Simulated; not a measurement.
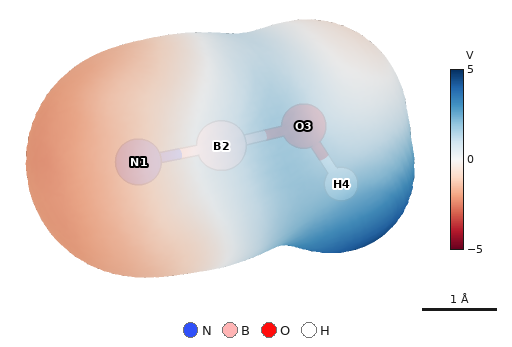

*BHNO (doublet). The molecular electrostatic potential painted on the density surface at 0.004 e/bohr³, seen at a tilt; the colour scale runs from red (negative) to blue (positive).*

Method: UKS PBE-D4/def2-SVP.

The calculation's input:

```
crystal:
  periodic: [false, false, false]
  atoms:
    - { symbol: "N", position_ang: [-1.664, 0.5315, 0.06979] }
    - { symbol: B, position_ang: [-0.4339, 0.23642, -0.08392] }
    - { symbol: O, position_ang: [0.82519, -0.05274, -0.25274] }
    - { symbol: H, position_ang: [-0.11806, -0.64676, 0.61547] }
magnetization:
  spin_polarized: true
  initial_magnetization: 1
basis:
  gaussian: { orbitals: def2-SVP }
hamiltonian:
  xc: pbe
  dispersion: d4
relax:
  f_tol: 0.02
  max_steps: 50
output:
  orbitals: {}
```

Run with:

```sh
dft run input.yaml --threads 1 --pin off --max-ram 2048MiB --backend cpu --events-out ev --progress --plain --runs-dir out
```

The fields are those of the relaxed geometry.

**Which sites attract a positive test charge, and which a negative one?**

A positive charge is drawn to the negative regions and a negative charge to the positive ones. The most negative region (about −2.2 V) lies over N1, the most positive (about +4.5 V) over H4. N1 is a likely acceptor of a hydrogen bond.

The PBE-D4/def2-SVP relaxation behind this (4 atoms in its input) needed 14 s (wall time) on one thread of Arm Neoverse V2, with a peak memory of 0.12 GiB. The host was shared, so the time is rough. The program was a development build.
